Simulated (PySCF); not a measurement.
# One shape, several levels: CH4F2GeO (SMILES [CH3][Ge]([OH])([F])[F])

Wanted: a comparison of 4 runs (HF/STO-3G, HF/def2-SVP, TPSSh/STO-3G, B3LYP/6-31G*) of CH4F2GeO. The job is set up through a Python script.

Program for the calculation: PySCF 2.14.0.

### Step 1. The structure to begin with

CH4F2GeO: 9 atoms, total charge 0, spin state singlet. SMILES: `[CH3][Ge]([OH])([F])[F]`. The coordinates come from a PBE0-D4/def2-TZVP relaxation. This is one conformer, not always the lowest.

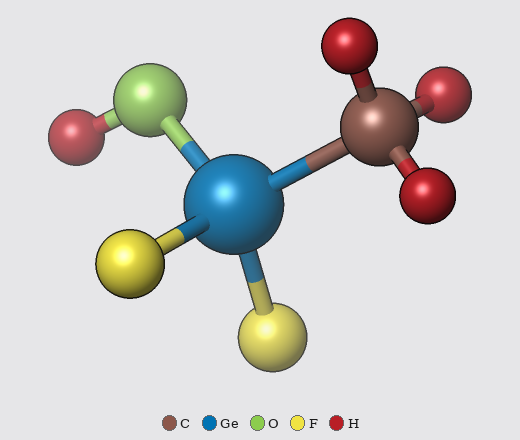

The structure, seen from a chosen angle (carbon brown, germanium blue, oxygen green, fluorine yellow, hydrogen red).

### Step 2. Energy and forces at HF/STO-3G (run 1)

input.xyz reads:

```xyz
9

C     -1.292100    -0.309800    -0.204900
Ge     0.541800     0.224100    -0.136700
O      1.320900    -0.255100     1.352300
F      1.456300    -0.410400    -1.456600
F      0.734400     1.929700    -0.324500
H     -1.832900     0.147500     0.623100
H     -1.356100    -1.394600    -0.126400
H     -1.727300     0.014500    -1.149400
H      2.243600     0.007700     1.405900
```

job.py reads:

```python
from pyscf import gto, scf

molecule = gto.M(
    atom='input.xyz',
    verbose=3,
    charge=0,
    max_memory=1860,
    basis='sto-3g',
    spin=0,
)

mf = scf.RHF(molecule)
mf.conv_tol = 1e-10
mf.kernel()
if not mf.converged:
    mf = mf.newton().run(mf.mo_coeff, mf.mo_occ)

energy = mf.e_tot
print('E(%s) = %.9f' % ('HF', energy))
grad = mf.nuc_grad_method().kernel()
mf.analyze()
```

Launch:

```console
OMP_NUM_THREADS=1 python job.py
```

What it wrote:

```text
converged SCF energy = -2361.46521418646
E(HF) = -2361.465214186
--------------- RHF gradients ---------------
         x                y                z
0 C    -0.0176940966    -0.0038231463    -0.0035186488
1 Ge    -0.0272609984    -0.0127572892     0.0088653359
2 O     0.0428659622     0.0059419716     0.0154077841
3 F     0.0154585329    -0.0094907138    -0.0227750869
4 F     0.0037726836     0.0285911490    -0.0043569117
5 H     0.0011429165     0.0058466621     0.0076747679
6 H     0.0054031495    -0.0079524223     0.0009190933
7 H     0.0015181400     0.0042875282    -0.0079016502
8 H    -0.0252062897    -0.0106437392     0.0056853163
----------------------------------------------
**** MO energy ****
MO #1   energy= -400.628957091792  occ= 2
MO #2   energy= -50.4701897177349  occ= 2
MO #3   energy= -45.5345155526232  occ= 2
MO #4   energy= -45.534154771274   occ= 2
MO #5   energy= -45.5337501230249  occ= 2
MO #6   energy= -25.8166488930283  occ= 2
MO #7   energy= -25.816468782201   occ= 2
MO #8   energy= -20.1877917584612  occ= 2
MO #9   energy= -11.0189353690362  occ= 2
MO #10  energy= -6.55704900401478  occ= 2
MO #11  energy= -4.59906373968475  occ= 2
MO #12  energy= -4.59850677667394  occ= 2
MO #13  energy= -4.59808457932092  occ= 2
MO #14  energy= -1.42920340920132  occ= 2
MO #15  energy= -1.41194120700432  occ= 2
MO #16  energy= -1.24327740620533  occ= 2
MO #17  energy= -0.925882118680978 occ= 2
MO #18  energy= -0.74100209785289  occ= 2
MO #19  energy= -0.739140641168805 occ= 2
MO #20  energy= -0.737949895413966 occ= 2
MO #21  energy= -0.737407908883311 occ= 2
MO #22  energy= -0.736268986853347 occ= 2
MO #23  energy= -0.628318790276626 occ= 2
MO #24  energy= -0.560570781640616 occ= 2
MO #25  energy= -0.548772883445883 occ= 2
MO #26  energy= -0.522422110537161 occ= 2
MO #27  energy= -0.494336090670235 occ= 2
MO #28  energy= -0.470801842280049 occ= 2
MO #29  energy= -0.446496156915583 occ= 2
MO #30  energy= -0.424546017019233 occ= 2
MO #31  energy= -0.405947855028009 occ= 2
MO #32  energy= -0.374768186939312 occ= 2
MO #33  energy= -0.363098716938409 occ= 2
MO #34  energy= -0.361371444900698 occ= 2
MO #35  energy= 0.397769748816532  occ= 0
MO #36  energy= 0.458604521121656  occ= 0
MO #37  energy= 0.471779396656532  occ= 0
MO #38  energy= 0.554743873227758  occ= 0
MO #39  energy= 0.697395102528489  occ= 0
MO #40  energy= 0.714210968357125  occ= 0
MO #41  energy= 0.728164305062294  occ= 0
MO #42  energy= 0.739133328148413  occ= 0
 ** Mulliken atomic charges  **
charge of    0C =     -0.26721
charge of    1Ge =      0.93231
charge of    2O =     -0.37204
charge of    3F =     -0.27765
charge of    4F =     -0.27765
charge of    5H =      0.04595
charge of    6H =      0.04597
charge of    7H =      0.04496
charge of    8H =      0.12535
Dipole moment(X, Y, Z, Debye): -0.57316, -0.25958,  0.18060
```

It took 5.7 s on 1 thread of Intel Xeon at 2.70GHz, shared host; peak memory 0.12 GiB.

### Step 3. Energy and forces at HF/def2-SVP (run 2)

calc.py reads:

```python
# [CH3][Ge]([OH])([F])[F]
from pyscf import gto

molecule = gto.Mole()
molecule.atom = '''
C   -1.292100  -0.309800  -0.204900
Ge   0.541800   0.224100  -0.136700
O    1.320900  -0.255100   1.352300
F    1.456300  -0.410400  -1.456600
F    0.734400   1.929700  -0.324500
H   -1.832900   0.147500   0.623100
H   -1.356100  -1.394600  -0.126400
H   -1.727300   0.014500  -1.149400
H    2.243600   0.007700   1.405900
'''
molecule.basis = 'def2-svp'
molecule.charge = 0
molecule.max_memory = 1860
molecule.verbose = 3
molecule.build()

mf = molecule.RHF()
mf.conv_tol = 1e-10
mf.kernel()
if not mf.converged:
    mf = mf.newton().run(mf.mo_coeff, mf.mo_occ)

etot = mf.e_tot
print('Final energy', etot)
grad = mf.nuc_grad_method().kernel()
dip = mf.dip_moment()
pop, q = mf.mulliken_pop()
```

Launch:

```console
OMP_NUM_THREADS=1 python calc.py
```

What it wrote:

```text
converged SCF energy = -2388.91176294879
Final energy -2388.9117629487932
[... 8 lines left out ...]
Dipole moment(X, Y, Z, Debye): -1.55362, -0.92434,  0.93135
[... 79 lines left out ...]
pop of  4 F 2py           1.01949
pop of  4 F 2pz           1.15172
pop of  4 F 3px           0.77188
pop of  4 F 3py           0.70836
pop of  4 F 3pz           0.77441
pop of  4 F 3dxy          0.00098
pop of  4 F 3dyz          0.00097
pop of  4 F 3dz^2         0.00064
pop of  4 F 3dxz          0.00003
pop of  4 F 3dx2-y2       0.00184
pop of  5 H 1s            0.73589
pop of  5 H 2s            0.14422
pop of  5 H 2px           0.00898
pop of  5 H 2py           0.00662
pop of  5 H 2pz           0.01243
pop of  6 H 1s            0.73590
pop of  6 H 2s            0.14419
pop of  6 H 2px           0.00531
pop of  6 H 2py           0.01867
pop of  6 H 2pz           0.00406
pop of  7 H 1s            0.73647
pop of  7 H 2s            0.14452
pop of  7 H 2px           0.00768
pop of  7 H 2py           0.00533
pop of  7 H 2pz           0.01499
pop of  8 H 1s            0.65814
pop of  8 H 2s            0.04130
pop of  8 H 2px           0.03841
pop of  8 H 2py           0.01835
pop of  8 H 2pz           0.01564
 ** Mulliken atomic charges  **
charge of    0C =     -0.36296
charge of    1Ge =      1.53059
charge of    2O =     -0.59973
charge of    3F =     -0.53536
charge of    4F =     -0.53542
charge of    5H =      0.09185
charge of    6H =      0.09186
charge of    7H =      0.09100
charge of    8H =      0.22817
```

Run time: 22 s. Hardware: 1 thread of Intel Xeon at 2.70GHz, shared host; peak memory 0.25 GiB.

Run 3 isn't shown in full; the table further down has it.

### Step 4. Energy and gradient at B3LYP/6-31G(d) (Cartesian functions) (run 4)

run.py reads:

```python
from pyscf import gto, dft

molecule = gto.M(
    atom=[
    ('C', (-1.292100, -0.309800, -0.204900)),
    ('Ge', (0.541800, 0.224100, -0.136700)),
    ('O', (1.320900, -0.255100, 1.352300)),
    ('F', (1.456300, -0.410400, -1.456600)),
    ('F', (0.734400, 1.929700, -0.324500)),
    ('H', (-1.832900, 0.147500, 0.623100)),
    ('H', (-1.356100, -1.394600, -0.126400)),
    ('H', (-1.727300, 0.014500, -1.149400)),
    ('H', (2.243600, 0.007700, 1.405900)),
],
    cart=True,
    charge=0,
    verbose=4,
    basis='6-31g*',
    max_memory=1860,
)

myscf = dft.RKS(molecule, xc='b3lyp')
myscf.conv_tol = 1e-10
myscf.grids.level = 5
myscf.kernel()
if not myscf.converged:
    myscf = myscf.newton().run(myscf.mo_coeff, myscf.mo_occ)

energy = myscf.e_tot
print('Final energy', energy)
grad = myscf.nuc_grad_method().kernel()
myscf.analyze()
```

Launch:

```console
OMP_NUM_THREADS=1 python run.py
```

What it wrote:

```text
PySCF version 2.14.0

[... 80 lines left out ...]
converged SCF energy = -2392.29339380592
[... 24 lines left out ...]
MO #3   energy= -44.3831840545742  occ= 2
[... 9 lines left out ...]
MO #13  energy= -4.45972165684084  occ= 2
[... 9 lines left out ...]
MO #23  energy= -0.571936505974815 occ= 2
[... 9 lines left out ...]
MO #33  energy= -0.350723984657744 occ= 2
[... 9 lines left out ...]
MO #43  energy= 0.222165431581331  occ= 0
[... 9 lines left out ...]
MO #53  energy= 0.737580583186127  occ= 0
[... 9 lines left out ...]
MO #63  energy= 1.18710893713397   occ= 0
[... 9 lines left out ...]
MO #73  energy= 1.67653320783808   occ= 0
[... 9 lines left out ...]
MO #83  energy= 2.05065877384272   occ= 0
[... 9 lines left out ...]
MO #93  energy= 3.45514375499363   occ= 0
[... 9 lines left out ...]
MO #103 energy= 86.8808980554009   occ= 0
[... 76 lines left out ...]
pop of  3  F 3dxx         0.00068
pop of  3  F 3dxy         0.00101
pop of  3  F 3dxz         0.00271
pop of  3  F 3dyy         0.00059
pop of  3  F 3dyz         0.00181
pop of  3  F 3dzz         0.00131
pop of  4  F 1s           1.99997
pop of  4  F 2s           1.86450
pop of  4  F 3s           0.00226
pop of  4  F 2px          1.92468
pop of  4  F 2py          1.69298
pop of  4  F 2pz          1.92064
pop of  4  F 3px          0.00094
pop of  4  F 3py          0.00061
pop of  4  F 3pz          0.00044
pop of  4  F 3dxx         0.00064
pop of  4  F 3dxy         0.00168
pop of  4  F 3dxz         0.00007
pop of  4  F 3dyy         0.00315
pop of  4  F 3dyz         0.00175
pop of  4  F 3dzz         0.00066
pop of  5  H 1s           0.85280
pop of  5  H 2s           0.00765
pop of  6  H 1s           0.85277
pop of  6  H 2s           0.00771
pop of  7  H 1s           0.85371
pop of  7  H 2s           0.00774
pop of  8  H 1s           0.65121
pop of  8  H 2s           0.01345
 ** Mulliken atomic charges  **
charge of    0C =     -0.44345
charge of    1Ge =      1.13361
charge of    2O =     -0.61311
charge of    3F =     -0.41504
charge of    4F =     -0.41497
charge of    5H =      0.13955
charge of    6H =      0.13952
charge of    7H =      0.13855
charge of    8H =      0.33534
Dipole moment(X, Y, Z, Debye): -1.36300, -0.78291,  0.75998
```

Wall time 81 s (1 thread of Intel Xeon at 2.70GHz, shared host); peak memory 1 GiB.

### Step 5. All runs side by side

```csv
run,level,integration grid,Cartesian functions,energy (Eh),dipole moment (D),HOMO energy (eV),LUMO energy (eV),wall time
1,HF/STO-3G,–,no,-2361.465214,0.65,-9.83,10.82,5.7 s
2,HF/def2-SVP,–,no,-2388.911763,2.03,-13.81,3.75,22 s
3,TPSSh/STO-3G,5,no,-2364.128578,0.09,-2.90,5.01,29 s
4,B3LYP/6-31G* (Cartesian functions),5,yes,-2392.293394,1.75,-9.05,0.04,81 s
```

### Step 6. What came out

| quantity | value |
| --- | --- |
| run 4: total energy | -2392.29339 Eh |
| run 4: dipole moment | 1.75 D |
| run 4: HOMO energy | -9.05 eV |
| run 4: LUMO energy | 0.04 eV |
| run 4: HOMO–LUMO gap | 9.09 eV |
| run 4: largest force on an atom | 0.677 eV/Å |

The dipole moment (its size) runs from 0.09 D (TPSSh/STO-3G) to 2.03 D (HF/def2-SVP). The two ends differ in method and basis. The HOMO–LUMO gap runs from 7.91 eV (TPSSh/STO-3G) to 20.66 eV (HF/STO-3G). Exact exchange widens orbital gaps. Totals of different functionals can't be ranked against each other. In runs 1, 3 the basis is minimal, so the values are rough. All runs together took 2.3 min, the longest 81 s.
